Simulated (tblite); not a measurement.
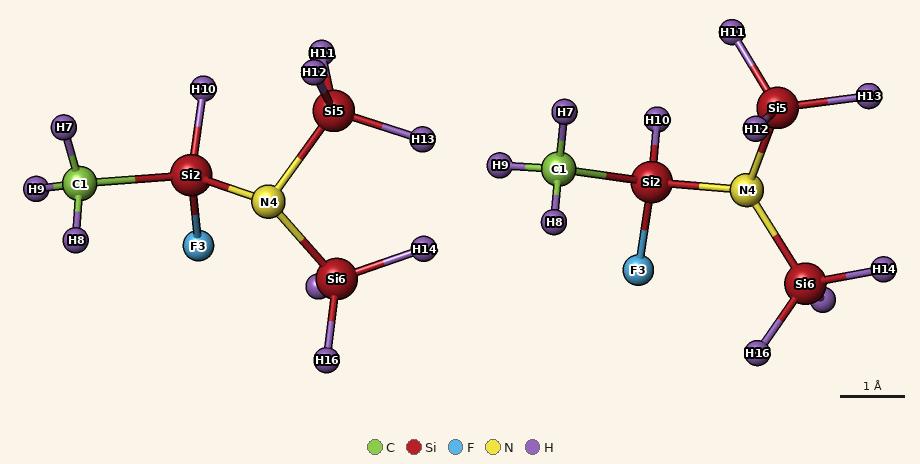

Two geometries of CH10FNSi3, drawn at one scale. One is the start of a relaxation, the other its converged end. The picture is a ball-and-stick view, seen at a tilt.

Computed with tblite 0.8.0, GFN2-xTB geometry optimisation, gas phase. 

> Which geometry has the lower energy?

The right one is the relaxed one. Over 134 geometry steps the energy falls by 29.1 kcal/mol. The atom that moves furthest after the best rigid fit is an H atom (1.11 Å). By element the largest moves are H 1.11 Å, N 0.79 Å, F 0.51 Å, C 0.41 Å, Si 0.36 Å. Some distances before and after: N–Si 1.802 → 1.744 Å, F–Si 1.667 → 1.616 Å, N–Si 1.776 → 1.733 Å, N–Si 1.786 → 1.751 Å. Among the angles between lasting bonds that change: Si–N–Si 106.0° → 121.5°, Si–N–Si 107.3° → 119.2°, Si–N–Si 109.7° → 119.0°. Groups turn about C–Si by about 20°.

Cost: the GFN2-xTB geometry optimisation behind this (16 atoms in its input) took 1.6 s on one thread of Arm Neoverse N1, with a peak memory of 0.18 GiB. The host was shared with other jobs.
